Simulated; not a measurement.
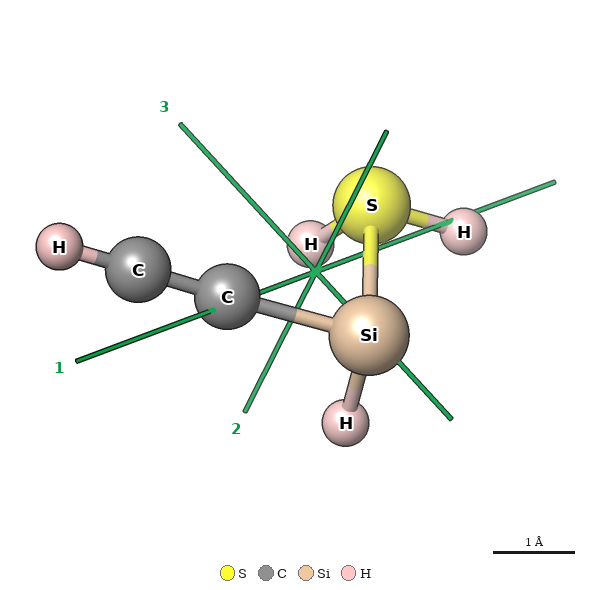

The three principal axes of inertia are drawn and numbered. Depth is shown by fading: the farther an atom, the more it takes the colour of the background. The geometry was computed by an optimisation with PBE0-D4/def2-TZVP. No frequency run is at hand to confirm it as a minimum. Masses are those of the most abundant isotopes; constants are for the rigid equilibrium geometry.

### Which line is the a axis (least moment of inertia), which b and which c?

a is line 1, b is line 3, c is line 2; the moments are 70.2, 186, 249 u Å².

### What kind of rotor is it, and what are its rotational constants in MHz?

An asymmetric top (C1): A = 7198, B = 2719, C = 2033 MHz. Ray's parameter κ is −0.73, nearer the prolate limit.

Cost: the PBE0-D4/def2-TZVP run behind this (8 atoms in its input) took 36 s (wall time) on 2 threads of Intel Xeon Platinum 8488C. The host was shared with other jobs. The program was a development build.
